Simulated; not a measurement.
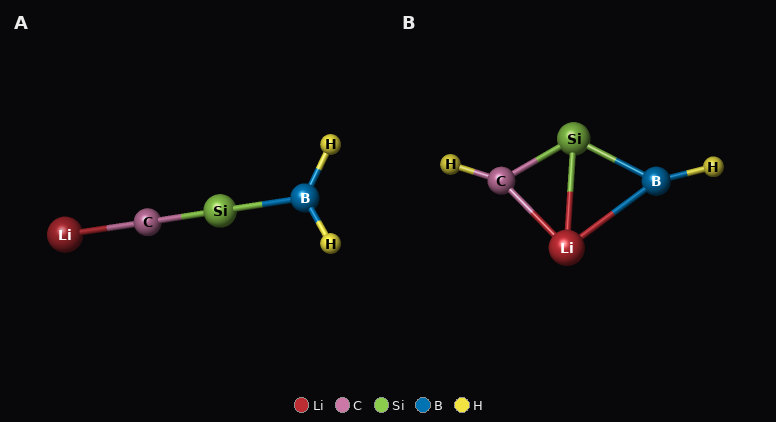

2 stationary structures of one formula. Geometries: PBE0-D4/def2-TZVP. Electronic energies: r2SCAN-D4/def2-TZVPP, without zero-point energy. No frequency run is at hand to confirm each as a minimum.

### Rank them by energy, lowest first.

B is lowest (Cs); A lies 12.3 kcal/mol above it.

Of two timed runs behind this (r2SCAN-D4/def2-TZVPP; inputs of 6 atoms), the shorter took 2.9 s of wall time and the longer 3.3 s, on 2 threads of Arm Neoverse V1. The hosts were shared, and the program was a development build.
